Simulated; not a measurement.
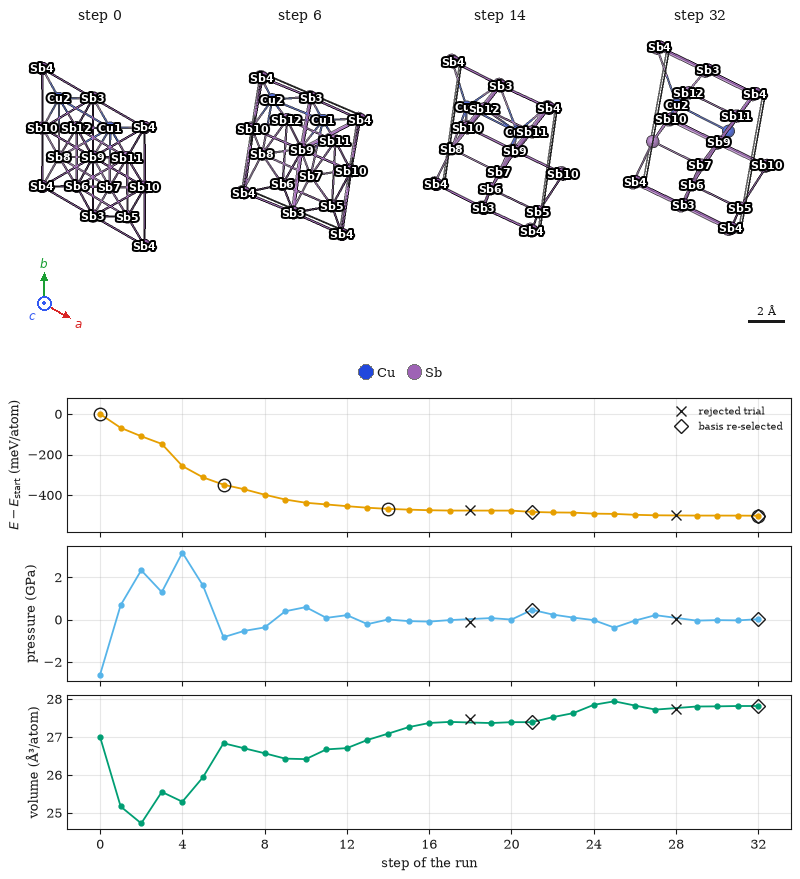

Frames of a relaxation of a crystal of CuSb5 (a generated structure, set up in P1) (coarse preliminary run), marked on the history of the run. A ball-and-stick model of the cell of the calculation, seen along the c axis.

Case: elements placed on the fcc lattice at random.

Method: DFT PBE, scalar-relativistic, plane waves, PAW. Set-up: plane-wave cutoff 420 eV; k-point mesh 2 × 2 × 2; occupations gaussian; smearing width 0.1 eV; mesh shifted by (0.5, 0.5, 0.5); no spin polarisation; cell and atoms relaxed; force threshold 0.04 eV/Å; at most 50 steps.

**What happens along the run?**

The largest move relative to the cell is that of Cu1, 1.60 Å along [1 −2 −1]. By element the largest moves are Cu 1.60 Å, Sb 1.28 Å. The volume changes by +3.0 %, with a 6.735 → 6.067 Å (−9.9 %), b 6.735 → 7.806 Å (+15.9 %), c 8.248 → 7.328 Å (−11.2 %), α 90.0° → 89.0°, β 90.0° → 88.4°, γ 120.0° → 105.7°. Near-neighbour distances that change, for instance: Cu1–Sb7 3.361 → 5.824 Å, Cu2–Sb8 3.387 → 5.654 Å, Sb4–Sb9 3.340 → 5.491 Å, Sb3–Sb10 3.387 → 5.482 Å. Near contacts open, among them: Sb6–Sb12 (3.34 → 5.39 Å). Among the angles between lasting bonds that change: Cu1–Sb11–Sb5 59.4° → 135.5°, Cu2–Sb12–Sb6 60.8° → 134.6°, Sb10–Sb5–Sb11 119.2° → 179.9°. The space group, which depends on the tolerance, stays P1 (No. 1). The energy falls by 502 meV per atom in 28 accepted moves (32 points after the start). Largest force component: 0.55 eV/Å at the start, 0.018 eV/Å at the end. Pressure: −2.60 GPa at the start and 0.02 GPa at the end. The line search rejected the trial steps at points 18, 28 of the run, counted from 0. At 2 points the geometry stayed and the basis and grid were re-selected for the new cell (energy shift of 6.5 meV per atom at most each time). The run took 6.3 min on 4 threads of Intel(R) Xeon(R) Processor @ 2.50GHz (Skylake/Cascade Lake) (shared host), peak memory 1 GiB. Energy changes below include the shifts from bases selected anew. From step 0 to 6: Sb atoms move most (0.73 Å), volume −0.6 %, energy −349 meV per atom. From step 6 to 14: Cu1 moves most (1.00 Å), volume +0.9 %, energy −119 meV per atom. From step 14 to 32: Cu1 moves most (0.61 Å), volume +2.7 %, energy −33.9 meV per atom.

| step | E − E(0), meV/atom | largest force component, eV/Å | pressure, GPa | volume, Å³/atom | note |
| --- | --- | --- | --- | --- | --- |
| 0 | 0.00 | 0.5491 | -2.60 | 27.000 |  |
| 1 | -68.00 | 0.7330 | 0.68 | 25.169 |  |
| 2 | -109.63 | 0.3151 | 2.34 | 24.724 |  |
| 3 | -147.46 | 0.5717 | 1.30 | 25.553 |  |
| 4 | -256.76 | 0.6438 | 3.17 | 25.295 |  |
| 5 | -312.31 | 0.3706 | 1.62 | 25.938 |  |
| 6 | -348.63 | 0.4221 | -0.83 | 26.836 |  |
| 7 | -371.07 | 0.4567 | -0.53 | 26.703 |  |
| 8 | -398.04 | 0.2812 | -0.37 | 26.571 |  |
| 9 | -421.78 | 0.2625 | 0.40 | 26.430 |  |
| 10 | -437.79 | 0.1657 | 0.59 | 26.417 |  |
| 11 | -446.09 | 0.2567 | 0.09 | 26.673 |  |
| 12 | -454.69 | 0.2629 | 0.21 | 26.707 |  |
| 13 | -462.37 | 0.1298 | -0.21 | 26.923 |  |
| 15 | -471.65 | 0.0924 | -0.07 | 27.260 |  |
| 16 | -474.70 | 0.0625 | -0.09 | 27.370 |  |
| 17 | -476.30 | 0.0239 | -0.02 | 27.398 |  |
| 18 | -475.87 | 0.1261 | -0.12 | 27.466 | rejected |
| 19 | -476.47 | 0.0448 | 0.08 | 27.368 |  |
| 20 | -476.56 | 0.0144 | 0.01 | 27.391 |  |
| 22 | -485.53 | 0.0133 | 0.24 | 27.522 |  |
| 23 | -486.39 | 0.0331 | 0.10 | 27.629 |  |
| 24 | -491.48 | 0.1541 | -0.02 | 27.848 |  |
| 25 | -492.76 | 0.3977 | -0.37 | 27.941 |  |
| 26 | -497.25 | 0.2301 | -0.04 | 27.829 |  |
| 27 | -499.62 | 0.1475 | 0.21 | 27.722 |  |
| 29 | -501.03 | 0.0447 | -0.04 | 27.804 |  |
| 30 | -501.05 | 0.0221 | -0.02 | 27.808 |  |
| 31 | -501.19 | 0.0178 | -0.03 | 27.817 |  |
| 32 | -501.83 | 0.0178 | 0.02 | 27.817 | same geometry, new basis |

Limits of the set-up: the k-point mesh may be coarse for a cell with partly filled bands.
